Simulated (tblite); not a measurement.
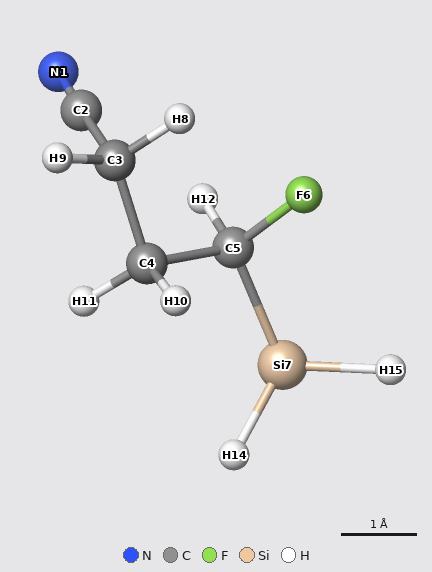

Starting structure of C₄H₈FNSi. A ball-and-stick model, seen from a free direction.

Method: GFN2-xTB geometry optimisation, gas phase (tblite 0.8.0).

```xyz
15

N    -2.2759    1.9127    0.7601
C    -2.0877    0.9051    0.2365
C    -1.7961   -0.3872   -0.3939
C    -0.4165   -0.3112   -0.9890
C     0.5040   -0.0586    0.2147
F     0.3277   -1.1212    1.0680
Si    2.2725    0.1545   -0.2698
H    -1.7941   -1.1316    0.4168
H    -2.5860   -0.6726   -1.1168
H    -0.1692   -1.3017   -1.4289
H    -0.3992    0.5200   -1.7074
H     0.0832    0.8338    0.7053
H     2.7044    1.4775    0.2197
H     2.5351    0.0287   -1.7138
H     3.0935   -0.8404    0.4709
```

**What does the optimiser find from here?**

The energy falls by 8.74 kcal/mol in 136 geometry steps. H13 moves most after the best rigid fit: 1.04 Å. By element the largest moves are H 1.04 Å, F 0.42 Å, N 0.36 Å, C 0.21 Å, Si 0.13 Å. Some distances before and after: C5–Si7 1.846 → 1.924 Å, C3–C4 1.504 → 1.537 Å, Si7–H15 1.487 → 1.458 Å, C2–C3 1.467 → 1.440 Å. Bond angles that change, for instance: C3–C4–C5 104.4° → 112.0°, C5–Si7–H14 114.7° → 107.3°, H13–Si7–H15 105.8° → 112.6°. Among other motions, groups turn about C5–Si7 by about 55°. Cost: 1.3 s on 1 thread of Arm Neoverse N1, on a shared host.

Final geometry:

```xyz
15

N    -2.5589    1.7960    0.9412
C    -2.2687    0.8658    0.3433
C    -1.8737   -0.2900   -0.4195
C    -0.4232   -0.1509   -0.9079
C     0.5715   -0.1823    0.2443
F     0.4998   -1.4392    0.8475
Si    2.3980    0.1127   -0.2821
H    -1.9641   -1.1772    0.2142
H    -2.5559   -0.3958   -1.2677
H    -0.2012   -0.9746   -1.5896
H    -0.3001    0.7891   -1.4488
H     0.2570    0.5233    1.0233
H     2.4702    1.4791   -0.7977
H     2.7124   -0.8629   -1.3257
H     3.2325   -0.0853    0.8976
```

After the run, drawn alike:

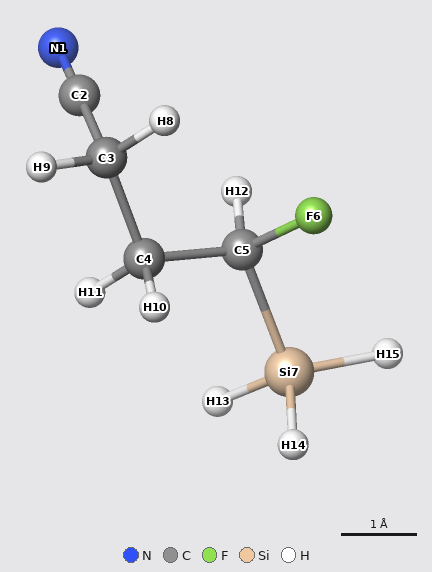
